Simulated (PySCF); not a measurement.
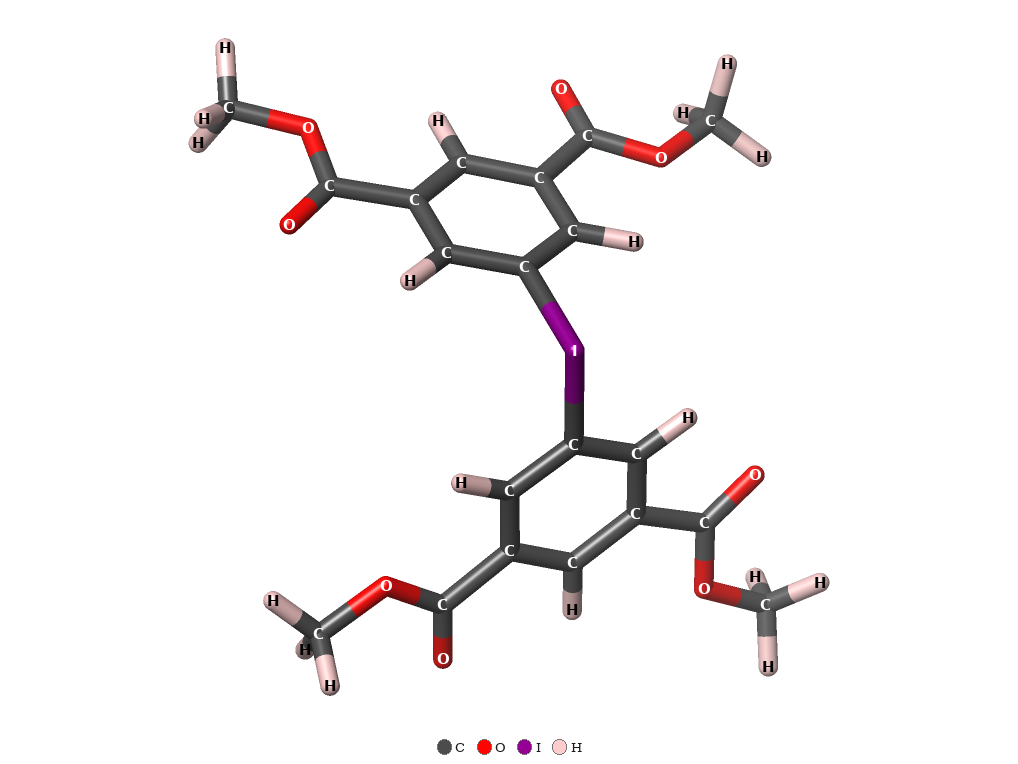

The species has charge +1 and is a spin singlet. The geometry was computed by an optimisation with GFN2-xTB. No frequency run is at hand to confirm it as a minimum. Method: PBE0/def2-SVP, gas phase, core potentials on I (PySCF 2.14.0). Excitations: vertical, Tamm–Dancoff approximation.

Q: Give the lowest vertical singlet excitation at this level.

A: 3.99 eV.

Q: Give the HOMO energy (Kohn–Sham orbital) at this level.

A: −10.91 eV.

Q: Estimate the brightest of the 6 lowest singlets.

A: 4.22 eV.

Q: What is the HOMO–LUMO gap?

A: 4.70 eV.

The geometry is semi-empirical. Around I such bond lengths and angles can be off by a tenth of an ångström or more and by several degrees, and values that hang on the shape move with them.

The PySCF run behind this (47 atoms in its input) took 3.4 min on 2 threads of Intel Xeon Platinum 8488C, with a peak memory of 1.7 GiB. The host was shared with other jobs.
